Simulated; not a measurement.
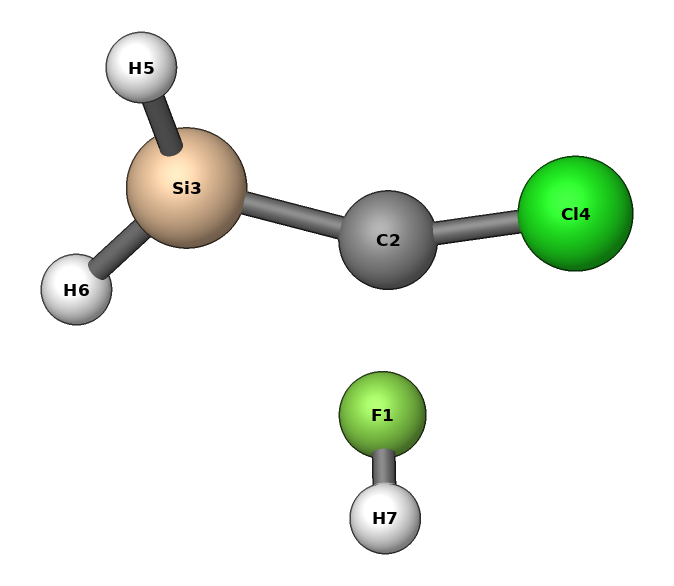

The questions are on Mulliken charges. The species has charge +1 and is a spin singlet. The computed structure is the end point of a PBE-D4/def2-SVP optimisation. No frequency run is at hand to confirm it as a minimum. Level of theory: RKS PBE-D4/def2-SVP.

### Which atom carries the highest charge (most positive or least negative)?

Si3 (0.40 e).

### And the lowest?

F1 (−0.08 e).

Give the Mulliken charges atom by atom.

```json
{"atom": "F1", "value (e)": "−0.08"}
{"atom": "C2", "value (e)": "−0.05"}
{"atom": "Si3", "value (e)": "0.40"}
{"atom": "Cl4", "value (e)": "0.27"}
{"atom": "H5", "value (e)": "0.08"}
{"atom": "H6", "value (e)": "0.08"}
{"atom": "H7", "value (e)": "0.30"}
```

Mulliken values depend strongly on the basis set and can even reverse the polarity of a bond.

Time and hardware: the run behind this (7 atoms in its input) took 21 s of wall time on 2 threads of Arm Neoverse V1. The host was shared, and the program was a development build.
